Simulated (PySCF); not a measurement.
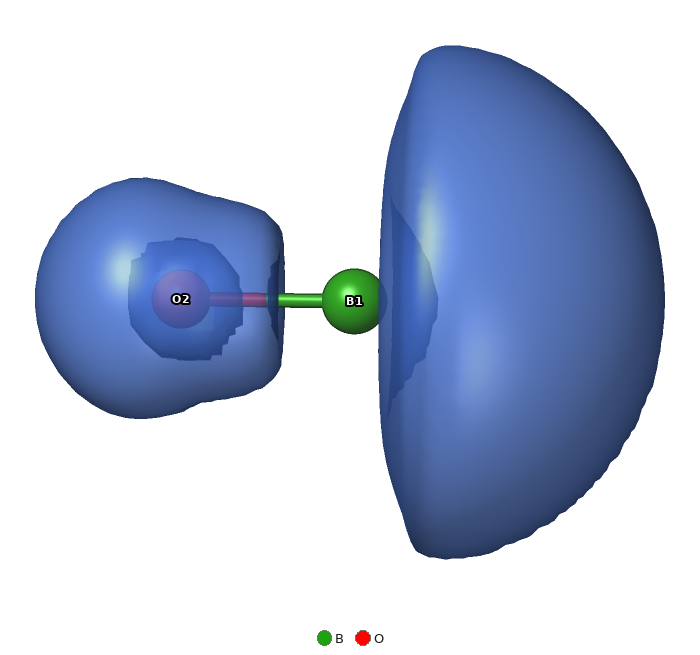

BO (charge −1). Isosurface of the electron localisation function at 0.75 (blue), seen from one side. Core shells and regions of very low density are left out.

All numbers below come from PBE0/aug-pcseg-1, non-relativistic, at a bond length of 1.239 Å in PySCF.

```xyz
2

B     0.0000    0.0000   -0.7339
O     0.0000    0.0000    0.5051
```

Q: Identify the bonds, lone pairs and shells in this picture.

A: The ELF exceeds this value in one region on O in which the atom's valence shell and bonds are merged and one lobe on B, pointing away from the bonds (lone pairs).

Values along some short contacts:
B–O (1.24 Å): the ELF peaks at about 0.85 between the atoms; a polar covalent bond.
